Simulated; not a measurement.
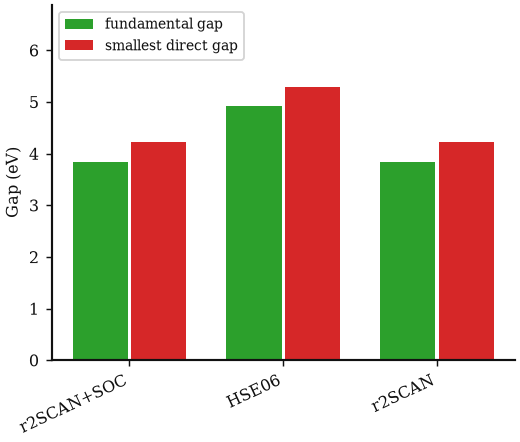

Gaps of ZrO₂, space group R-3m, 3 atoms in the cell, fluorite type, epitaxial (111) strain +3.0%, at several levels of theory on one cell (plane waves and PAW; edges over the mesh and the special points).

**How does the gap depend on the level, and does its kind change?**

In rising order: r2SCAN 3.83 eV, r2SCAN+SOC 3.83 eV and HSE06 4.92 eV. It is indirect at every level.

Timing: 3 timed runs behind this (inputs of 3 atoms) needed 1.9 to 22 s of wall time each, on 2 threads of AMD EPYC 7R13 (Zen 3), plus one NVIDIA H100 GPU for 2 of the runs. The hosts were shared, and the program was a development build.
